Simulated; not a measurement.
**Hf3Si2: a trial structure relaxed**

Aim: relax a trial structure of Hf3Si2 and see where it ends.

Computed with an electronic-structure code (DFT PBE, scalar-relativistic, plane waves, PAW, unless a step's input says otherwise).

**1. The starting structure**

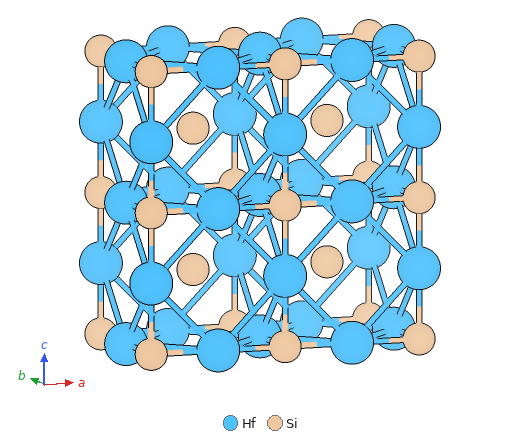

Start, viewed slightly off an axis; hafnium blue, silicon light orange. 2×1×2 cells are drawn. Atoms on the faces are drawn again on the opposite ones.

As a file:

```cif
data_structure
_symmetry_space_group_name_H-M 'Pm-3m'
_symmetry_Int_Tables_number 221
_cell_length_a 4.3980
_cell_length_b 4.3980
_cell_length_c 4.3980
_cell_angle_alpha 90.000
_cell_angle_beta 90.000
_cell_angle_gamma 90.000
_cell_volume 85.07
loop_
_atom_site_label
_atom_site_type_symbol
_atom_site_symmetry_multiplicity
_atom_site_Wyckoff_symbol
_atom_site_fract_x
_atom_site_fract_y
_atom_site_fract_z
_atom_site_occupancy
Hf1 Hf 3 d 0.50000 0.00000 0.00000 1
Si1 Si 1 b 0.50000 0.50000 0.50000 1
Si2 Si 1 a 0.00000 0.00000 0.00000 1
```

A structure generator made this guess: random cell by space group and Wyckoff sites (Pm-3m, No. 221). Lengths come from tabulated atomic sizes and are only a guess.

**2. Probe: one point on a coarse mesh**

The input, input.yaml:

```yaml
crystal:
  lattice:
    - [4.39800308, 0.0, 0.0]
    - [0.0, 4.39800308, 0.0]
    - [0.0, 0.0, 4.39800308]
  atoms:
    - { symbol: Hf, position: [0.5, 0.0, 0.0] }
    - { symbol: Hf, position: [0.0, 0.5, 0.0] }
    - { symbol: Hf, position: [0.0, 0.0, 0.5] }
    - { symbol: Si, position: [0.5, 0.5, 0.5] }
    - { symbol: Si, position: [0.0, 0.0, 0.0] }
basis:
  ecutwfc: 420
kpoints:
  mp_grid: { grid: [4, 4, 4] }
hamiltonian:
  xc: pbe
scf:
  occupations: { method: gaussian, width: 0.1 }
  lower_state_search: "off"
output:
  forces: true
  stress: true
  eigenvalues: true
```

Launch:

```
dft run input.yaml --threads 1 --pin off --max-ram 2560MiB --backend cpu --events-out ev --progress --plain --runs-dir out
```

Log, shortened:

```text
[...]
SCF converged after 7 iterations
Free energy (F): -48430.888602 eV
[...]
E sigma→0 (E₀):  -48430.881028 eV
Entropy (-TS):   -0.015148 eV (-3.030 meV/atom)
Fermi energy:    19.257151 eV
[...]
--- Forces (eV/Å), atoms counted from 1 ---
  atom   1  Hf    -0.00000000    -0.00000000    -0.00000000
  atom   2  Hf     0.00000000     0.00000000    -0.00000000
  atom   3  Hf     0.00000000     0.00000000     0.00000000
  atom   4  Si     0.00000000    -0.00000000    -0.00000000
  atom   5  Si    -0.00000000     0.00000000    -0.00000000
[...]
--- Stress (GPa, compression-positive) ---
       43.481074       0.000000       0.000000
        0.000000      43.481074       0.000000
        0.000000       0.000000      43.481074
  P = ⅓ Tr σ = 43.4811 GPa (434.811 kbar)
--- Band table (eV; the first three rows and the last of 10) ---
[...]
```

Wall time 2.1 s (1 thread of Arm Neoverse V2, shared host); peak memory 0.34 GiB.

The probe gives pressure 43.5 GPa, largest force 0.00 eV/Å, gap on this mesh none (metal). A cheap, loose relaxation comes first.

(Continued in part 2 of 3.)
